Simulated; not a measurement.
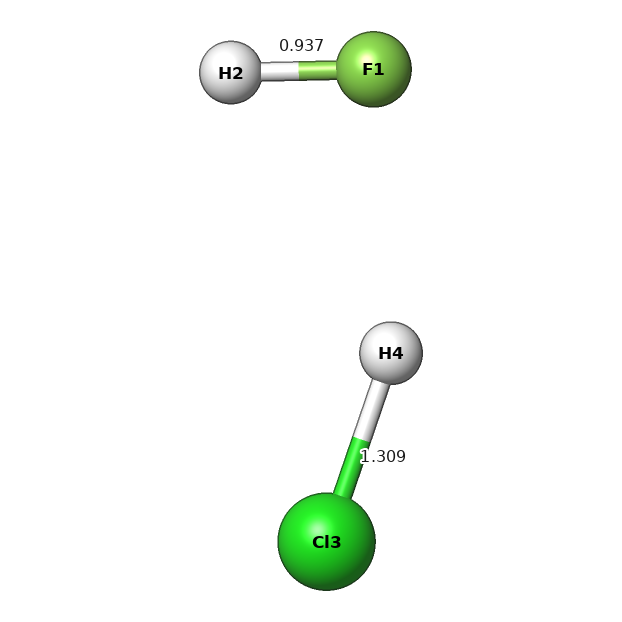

The numbers beside the sticks are distances in Å. Sticks don't show bond order. The geometry was computed by an optimisation with PBE-D4/def2-SVP. No frequency run is at hand to confirm it as a minimum.

Assign a bond order to each marked bond.

F1–H2 single; Cl3–H4 single.

Give the structure as SMILES.

Cl.F

Cost: the calculation behind this (4 atoms in its input) needed 4.2 s of wall time on 2 threads of Arm Neoverse V2. The host was shared, so the time is rough. The program was a development build.
